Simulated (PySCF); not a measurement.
```xyz
15
charge 0, multiplicity 1
O     3.0630    0.6187   -0.5338
C     1.7653    0.1162   -0.6334
C     0.6086    0.5077    0.1949
C    -0.4215   -0.1690   -0.6204
O    -1.7697    0.1718   -0.3974
C    -2.4007   -0.4939    0.5908
F    -3.6118   -0.0473    0.6435
F    -2.4715   -1.8012    0.3992
F    -1.7820   -0.3869    1.7863
C     0.5288    0.7967   -1.2357
H     3.1964    1.5318   -0.1758
H     1.7965   -1.0910   -0.8001
H     0.4792    1.1511    1.0168
H    -0.4760   -1.2478   -0.8354
H     0.3213    1.5965   -1.9735
```

Geometry: a frame of a GFN2-xTB molecular-dynamics simulation, not a minimum.

Describe the molecule in this file.

Formula C5H5F3O2. As SMILES it reads `O[C@H]1[C@@H]2[C@@H](OC(F)(F)F)[C@H]12`. Independent rings (smallest set): 2 of 3 members. Among its groups: alcohol, ether, C–F bond. Coordination, clear cases only: 2 O bent; 1 C tetrahedral.

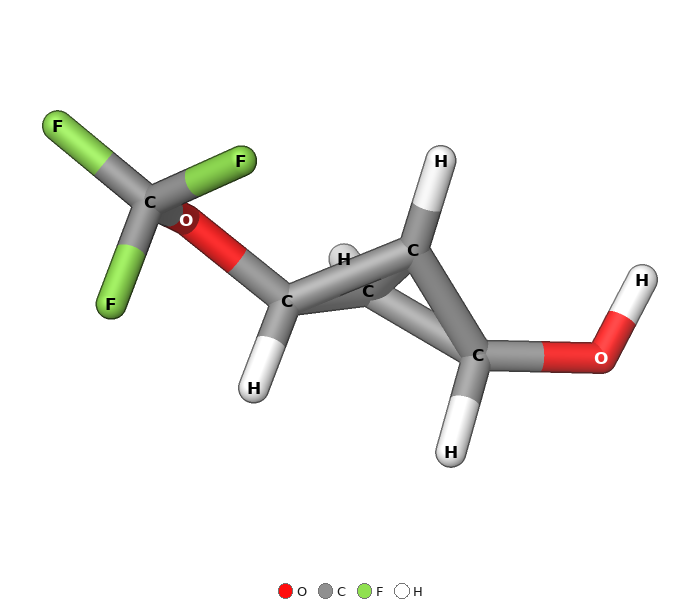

Run time: the PBE0/pcSseg-1 NMR shielding run behind this (15 atoms in its input) took 73 s of wall time on one thread (processor not recorded).
